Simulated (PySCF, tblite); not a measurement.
**C₄H₈GeN₂S: geometry, infrared bands and NMR shifts**

Wanted: the infrared bands and NMR shifts of C₄H₈GeN₂S (`N#C[C@@H]1C[C@H]1[S][GeH2][NH2]`), by calculation.

Computed with tblite 0.8.0 and PySCF 2.14.0, with density-fitted response routines of our own, on a single molecule in the gas phase. Atoms are numbered from 0 throughout.

## (1) Starting geometry

16 atoms, charge 0, multiplicity 1; geometry from: force field or distance geometry start.

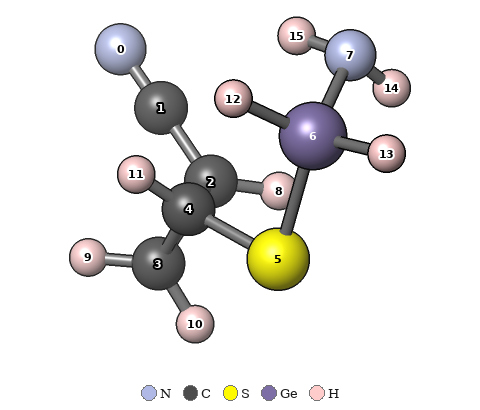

The starting geometry (nitrogen light blue, carbon dark grey, sulfur yellow, germanium purple, hydrogen pink), atoms numbered.

## (2) Geometry optimisation with GFN2-xTB

Job settings and geometry (Å):

```
{"job": {"kind": "relax", "xc": "GFN2-xTB", "basis": "xTB"}, "charge": 0, "multiplicity": 1}
N      1.874200    -0.908600     2.580700
C      1.386400    -1.008100     1.521800
C      0.797500    -1.151500     0.203400
C      1.779600    -1.019900    -0.955400
C      0.838100     0.123700    -0.621500
S     -0.529500     0.285800    -1.828300
Ge    -1.734100     1.553300    -0.456900
N     -2.219200     0.568100     1.055200
H     -0.067300    -1.834600     0.039800
H      2.833200    -0.843600    -0.651900
H      1.510400    -1.633300    -1.841800
H      1.332200     1.017900    -0.193700
H     -0.912300     2.786800    -0.005200
H     -3.008100     2.021600    -1.195400
H     -2.528000    -0.368400     0.711400
H     -1.360900     0.419900     1.626400
```

The run is started by

```bash
OMP_NUM_THREADS=1 python probes_run.py task.json out
```

This one command runs all jobs of the session in turn.

Output:

```text
step      E/eV     max force
  0    -642.28411    3.101
  1    -642.29692    8.074
  2    -642.55345    1.038
  3    -642.60117    0.506
  4    -642.62682    0.349
  5    -642.63862    0.306
  6    -642.65771    0.343
  7    -642.66654    0.306
  8    -642.67414    0.274
  9    -642.67952    0.214
 10    -642.68412    0.217
 11    -642.68747    0.165
 12    -642.69023    0.115
 13    -642.69294    0.150
 14    -642.69586    0.149
 15    -642.69863    0.136
 16    -642.70115    0.129
 17    -642.70355    0.112
 18    -642.70601    0.142
 19    -642.70884    0.151
 20    -642.71221    0.145
 21    -642.71554    0.141
 22    -642.71796    0.096
 23    -642.71940    0.073
 24    -642.72050    0.099
 25    -642.72167    0.127
 26    -642.72269    0.097
 27    -642.72331    0.043
 28    -642.72364    0.033
 29    -642.72388    0.045
 30    -642.72411    0.048
 31    -642.72428    0.033
 32    -642.72438    0.024
 33    -642.72444    0.022
 34    -642.72449    0.020
 35    -642.72454    0.020
 36    -642.72459    0.020
 37    -642.72464    0.024
 38    -642.72469    0.019
 39    -642.72473    0.017
 40    -642.72477    0.013
 41    -642.72480    0.015
 42    -642.72483    0.016
 43    -642.72488    0.020
 44    -642.72493    0.024
 45    -642.72498    0.023
 46    -642.72501    0.023
 47    -642.72505    0.017
 48    -642.72509    0.020
 49    -642.72512    0.017
 50    -642.72516    0.023
 51    -642.72521    0.026
 52    -642.72528    0.029
 53    -642.72537    0.040
 54    -642.72548    0.038
 55    -642.72557    0.022
 56    -642.72565    0.024
 57    -642.72573    0.028
 58    -642.72584    0.031
 59    -642.72596    0.027
 60    -642.72606    0.021
 61    -642.72610    0.014
 62    -642.72613    0.012
 63    -642.72614    0.011
 64    -642.72616    0.009
```

Relaxation path: (not every step is listed)

```tsv
step	energy from step 0 (eV)	largest force (eV/Å)
0	0.0000	3.1014
1	-0.0128	8.0740
2	-0.2693	1.0378
3	-0.3171	0.5057
4	-0.3427	0.3487
5	-0.3545	0.3061
6	-0.3736	0.3433
7	-0.3824	0.3061
8	-0.3900	0.2741
13	-0.4088	0.1498
18	-0.4219	0.1418
23	-0.4353	0.0728
28	-0.4395	0.0331
33	-0.4403	0.0224
38	-0.4406	0.0188
43	-0.4408	0.0202
48	-0.4410	0.0200
53	-0.4413	0.0401
58	-0.4417	0.0313
59	-0.4418	0.0269
60	-0.4419	0.0206
61	-0.4420	0.0137
62	-0.4420	0.0124
63	-0.4420	0.0110
64	-0.4420	0.0088
```

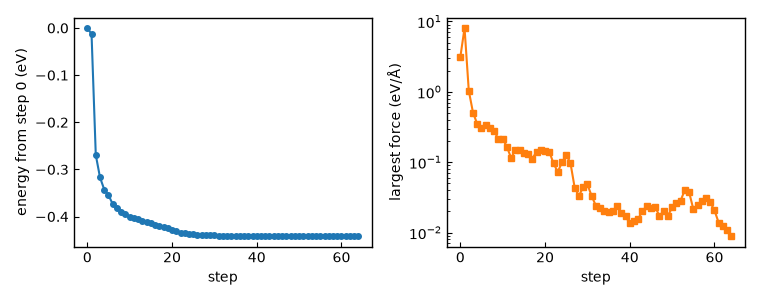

Energy and force, step by step.

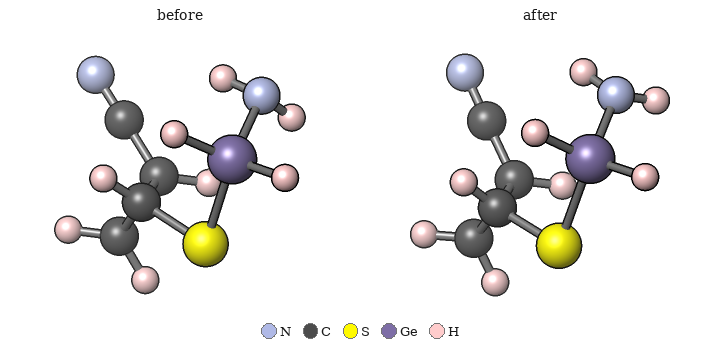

Before and after, at one scale.

Distances of close pairs at the start and the end, largest changes first:

```tsv
bond	before (Å)	after (Å)	change (Å)
Ge6–N7	1.869	1.802	-0.067
Ge6–H13	1.545	1.498	-0.047
Ge6–H12	1.549	1.505	-0.045
N7–H14	1.044	1.010	-0.035
C1–C2	1.451	1.417	-0.034
C4–S5	1.831	1.799	-0.032
C3–H10	1.111	1.079	-0.032
N7–H15	1.042	1.010	-0.031
```

The final coordinates are the input of the step that follows.

## (3) Harmonic vibrations with GFN2-xTB

Job settings and geometry (Å):

```
{"job": {"kind": "ir", "xc": "GFN2-xTB", "basis": "xTB"}, "charge": 0, "multiplicity": 1}
N      1.621673    -0.913422     2.581042
C      1.301376    -1.041803     1.488723
C      0.872943    -1.158953     0.143082
C      1.865842    -1.027046    -0.985989
C      0.911243     0.083218    -0.724919
S     -0.449203     0.364577    -1.868369
Ge    -1.730178     1.531380    -0.442782
N     -2.163033     0.642312     1.063558
H      0.043007    -1.842326    -0.000935
H      2.905488    -0.874909    -0.735069
H      1.699400    -1.645425    -1.854732
H      1.297168     0.993397    -0.281020
H     -0.964223     2.740878     0.020134
H     -3.006858     1.869824    -1.149243
H     -2.773586    -0.159016     0.995105
H     -1.438659     0.446258     1.740003
```

Output:

```text
mode    cm-1     km/mol
  1      34.8      2.50
  2      39.4      2.04
  3      69.0      1.58
  4     132.2      6.94
  5     153.2      0.36
  6     180.7     24.08
  7     207.1     27.27
  8     287.4      3.49
  9     292.0     13.84
 10     386.4     21.15
 11     420.7     31.92
 12     486.8    307.15
 13     496.3     11.68
 14     525.0      2.18
 15     603.0      3.07
 16     644.1    156.00
 17     687.6     60.83
 18     695.2    200.24
 19     770.1    156.55
 20     792.3     88.05
 21     836.8      1.72
 22     902.0      4.99
 23     924.0     10.05
 24     991.5      5.22
 25    1042.2     14.42
 26    1064.7      1.76
 27    1071.5      6.31
 28    1088.8      6.84
 29    1208.6     18.98
 30    1223.4      0.84
 31    1361.7     30.97
 32    1443.1     13.65
 33    1482.4     30.57
 34    1936.5    225.81
 35    2022.1    418.77
 36    2391.8    291.14
 37    3014.5      7.59
 38    3032.4      7.59
 39    3087.1      7.81
 40    3109.5      8.23
 41    3423.4      5.94
 42    3451.6      0.27
```

The strongest bands and the atoms that carry them (share of the mass-weighted mode):

```tsv
cm⁻¹	km/mol	atoms
487	307.1	H15 31 %, H14 30 %, N7 29 %
644	156.0	N7 39 %, Ge6 17 %, H12 15 %, H13 12 %
695	200.2	H13 27 %, H12 25 %, N7 13 %
770	156.6	H13 51 %, H12 42 %
792	88.0	H14 31 %, H15 28 %, H12 19 %, N7 13 %
1936	225.8	H12 79 %, H13 20 %
2022	418.8	H13 79 %, H12 19 %
2392	291.1	C1 60 %, N0 39 %
```

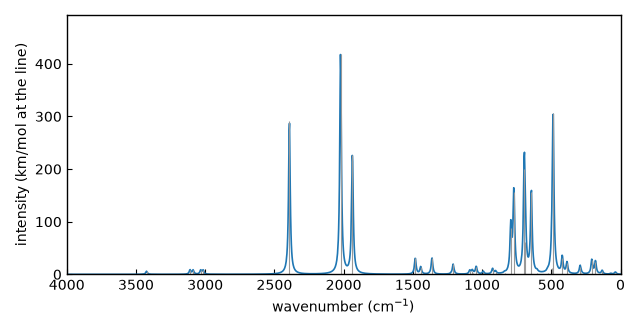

The infrared spectrum from these modes, unscaled. Lines are broadened to a width of 14 cm⁻¹ (Lorentzian).

## (4) NMR shieldings: PBE0/pcSseg-1

The job, as its differences from that of step 3:

```diff
@@ -1,2 +1,2 @@
-{"job": {"kind": "ir", "xc": "GFN2-xTB", "basis": "xTB"}, "charge": 0, "multiplicity": 1}
+{"job": {"kind": "nmr", "xc": "PBE0", "basis": "pcSseg-1"}, "charge": 0, "multiplicity": 1}
 N      1.621673    -0.913422     2.581042
```

Level: GIAO PBE0/pcSseg-1 NMR shielding, non-relativistic, gas phase.

Output:

```text
coarse grid: 64472 points
cycle   1  E = -2740.8248651354  dE =  4.851e-01  |g| = 1.016e+00  |ddm| = 3.908e+00
cycle   2  E = -2740.6340316755  dE =  1.908e-01  |g| = 1.369e+00  |ddm| = 1.608e+00
cycle   3  E = -2740.9099509768  dE = -2.759e-01  |g| = 3.845e-01  |ddm| = 1.209e+00
cycle   4  E = -2740.9394239468  dE = -2.947e-02  |g| = 1.028e-01  |ddm| = 3.096e-01
cycle   5  E = -2740.9412156741  dE = -1.792e-03  |g| = 2.828e-02  |ddm| = 9.670e-02
cycle   6  E = -2740.9413897532  dE = -1.741e-04  |g| = 5.921e-03  |ddm| = 2.728e-02
cycle   7  E = -2740.9413960822  dE = -6.329e-06  |g| = 1.581e-03  |ddm| = 7.281e-03
final grid: 134576 points
cycle   8  E = -2740.9413650195  dE =  2.034e-07  |g| = 1.991e-03  |ddm| = 5.290e-03
cycle   9  E = -2740.9413640882  dE =  9.313e-07  |g| = 2.851e-03  |ddm| = 5.465e-03
cycle  10  E = -2740.9413660070  dE = -1.919e-06  |g| = 3.336e-04  |ddm| = 3.112e-03
cycle  11  E = -2740.9413660302  dE = -2.325e-08  |g| = 1.236e-04  |ddm| = 3.352e-04
cycle  12  E = -2740.9413660332  dE = -3.018e-09  |g| = 1.839e-05  |ddm| = 9.963e-05
cycle  13  E = -2740.9413660333  dE = -6.094e-11  |g| = 5.617e-06  |ddm| = 1.767e-05
converged SCF energy = -2740.9413660333

GIAO shielding tensors (ppm)
atom      isotropic    diamagn.    paramagn.     s11        s22        s33       span
  0 N      -27.024     341.189    -368.213   -203.382   -180.162    302.473    505.855
  1 C       61.667     260.409    -198.742    -57.942    -50.659    293.603    351.545
  2 C      175.785     253.338     -77.553    135.421    170.107    221.828     86.407
  3 C      169.022     255.689     -86.667    140.409    166.678    199.979     59.569
  4 C      158.884     250.394     -91.510    125.472    150.088    201.092     75.620
  5 S      543.115    1057.776    -514.661    425.050    512.973    691.322    266.272
  6 Ge    1355.067    2756.195   -1401.128   1169.384   1421.427   1474.389    305.004
  7 N      246.997     323.882     -76.886    230.058    244.464    266.467     36.409
  8 H       30.654      31.683      -1.029     25.430     28.979     37.554     12.124
  9 H       30.265      30.789      -0.524     24.720     26.385     39.691     14.971
 10 H       30.549      31.198      -0.649     24.585     27.920     39.142     14.557
 11 H       29.526      32.674      -3.148     22.722     28.790     37.066     14.344
 12 H       26.362      29.368      -3.006     19.504     21.904     37.678     18.175
 13 H       26.553      28.125      -1.573     19.207     21.282     39.169     19.962
 14 H       31.319      32.762      -1.443     24.378     26.258     43.322     18.944
 15 H       30.368      35.640      -5.271     22.782     27.207     41.115     18.333
```

It took 80 s on 1 thread of Arm Neoverse N1, shared host; peak memory 1 GiB.

The references, computed at this level on geometries of the same kind, shield at (ppm): 1H TMS 31.72, 13C TMS 186.9, 15N NH3 267.7, 33S CS2 504, 73Ge GeMe4 1331. Their shielding less the atom's gives the shift. The references are single molecules in the gas phase, so shifts against H2O, NH3, PH3, H3PO4 or CFCl3 are not on the usual liquid scales and can be off by tens of ppm. Atoms listed in one row are averaged.

```tsv
atoms	environment	σ (ppm)	δ (ppm)
C1	nitrile carbon	61.7	125.3
C4	three-membered-ring carbon	158.9	28.0
C3	three-membered-ring carbon	169.0	17.9
C2	three-membered-ring carbon	175.8	11.1
H12	hydrogen on a germanium bonded to N, S	26.36	5.36
H13	hydrogen on a germanium bonded to N, S	26.55	5.16
H11	hydrogen on a three-membered-ring carbon	29.53	2.19
H9	hydrogen on a three-membered-ring carbon	30.27	1.45
H10	hydrogen on a three-membered-ring carbon	30.55	1.17
H8	hydrogen on a three-membered-ring carbon	30.65	1.06
H14, H15	hydrogen on a nitrogen bonded to Ge	30.84	0.87
N0	nitrile nitrogen	-27.0	294.8
N7	nitrogen bonded to Ge, 2 H	247.0	20.7
S5	sulfur bonded to C, Ge	543	-39
Ge6	germanium bonded to N, S, 2 H	1355	-24
```

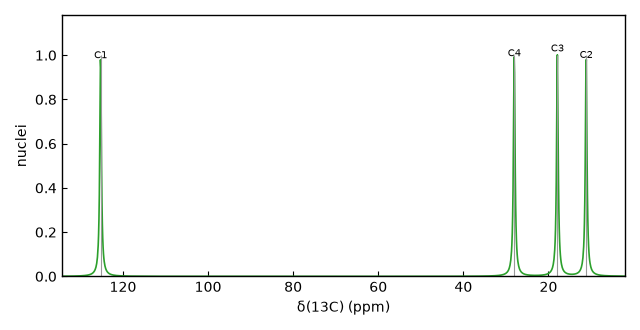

13C lines at the computed shifts, without couplings. Lines are broadened to a width of 0.46 ppm (Lorentzian).

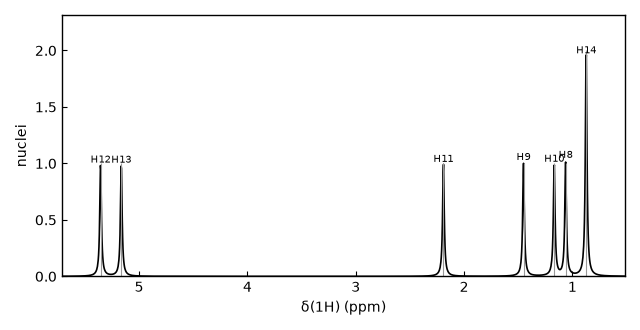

1H lines at the computed shifts, without couplings. Lines are broadened to a width of 0.02 ppm (Lorentzian).

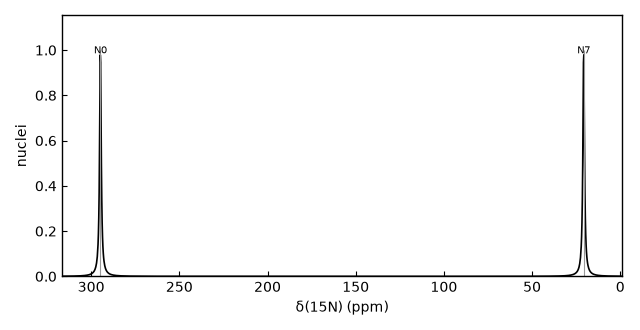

15N lines at the computed shifts, without couplings. Lines are broadened to a width of 1 ppm (Lorentzian).

Charges from the same density, by scheme (e):

```tsv
atoms	Mulliken	IAO	Hirshfeld	ESP fit
N0	-0.25	-0.26	-0.23	-0.47
C1	0.14	0.14	0.08	0.35
C2	-0.25	-0.19	-0.03	-0.05
C3	-0.07	-0.26	-0.07	-0.48
C4	-0.35	-0.21	-0.04	0.04
S5	-0.15	-0.18	-0.10	-0.31
Ge6	0.50	0.71	0.36	0.47
N7	-0.67	-0.80	-0.32	-0.90
```

Hirshfeld charges:

N0 -0.23; C1 0.08; C2 -0.03; C3 -0.07; C4 -0.04; S5 -0.10; Ge6 0.36; N7 -0.32; H8 0.06; H9 0.06; H10 0.06; H11 0.05; H12 -0.06; H13 -0.06; H14 0.11; H15 0.11

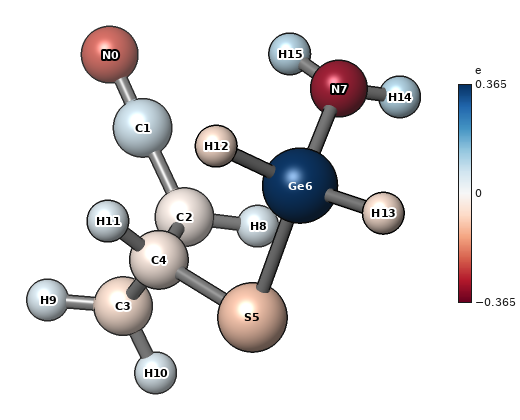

Hirshfeld charges, as colours on the atoms.

Mayer bond orders: N0–C1 3.03, C1–C2 1.02, C2–C3 0.93, C3–C4 0.95, C4–S5 1.02, S5–Ge6 0.90, Ge6–N7 1.00, C4–C2 0.84.

Ring of atoms C2, C3, C4: NICS(0) -43.6, NICS(1) -8.6, NICS(1)zz -20.9 ppm (means of both faces).

In rings of three or four atoms NICS is ruled by the nearby σ bonds, so it says little on aromaticity.

## (5) What came out

```
                                                              quantity                                         value
                             strongest single infrared mode (GFN2-xTB)                         2022 cm⁻¹, 419 km/mol
                                          zero-point energy (GFN2-xTB)                                 68.6 kcal/mol
                                13C shifts against TMS (PBE0/pcSseg-1)                   125.3, 28.0, 17.9, 11.1 ppm
1H shifts against TMS (PBE0/pcSseg-1, means over atoms taken as alike)  5.36, 5.16, 2.19, 1.45, 1.17, 1.06, 0.87 ppm
                                15N shifts against NH3 (PBE0/pcSseg-1)                               294.8, 20.7 ppm
                                33S shifts against CS2 (PBE0/pcSseg-1)                                       -39 ppm
                             73Ge shifts against GeMe4 (PBE0/pcSseg-1)                                       -24 ppm
```

What this shows: Over 64 steps the energy fell by 0.442 eV; of the close pairs, Ge6–N7 changed most, 1.869 to 1.802 Å. All 42 modes are real, so the xTB geometry is a minimum. The strongest single mode, at 2022 cm⁻¹, moves mainly H13. GFN2-xTB is a fitted tight-binding method: band positions and strengths are rough. Its intensities can rank the bands wrongly. C1 (nitrile carbon) lies farthest downfield among carbon, at 125.3 ppm; C≡N carbons fall here, among the sp2 signals but without a proton. At PBE0/pcSseg-1: Shielding is most anisotropic at N0 (span 506 ppm, paramagnetic term -368 ppm). Spin-orbit coupling is left out, which matters for shieldings and couplings at and beside the heavy atoms.
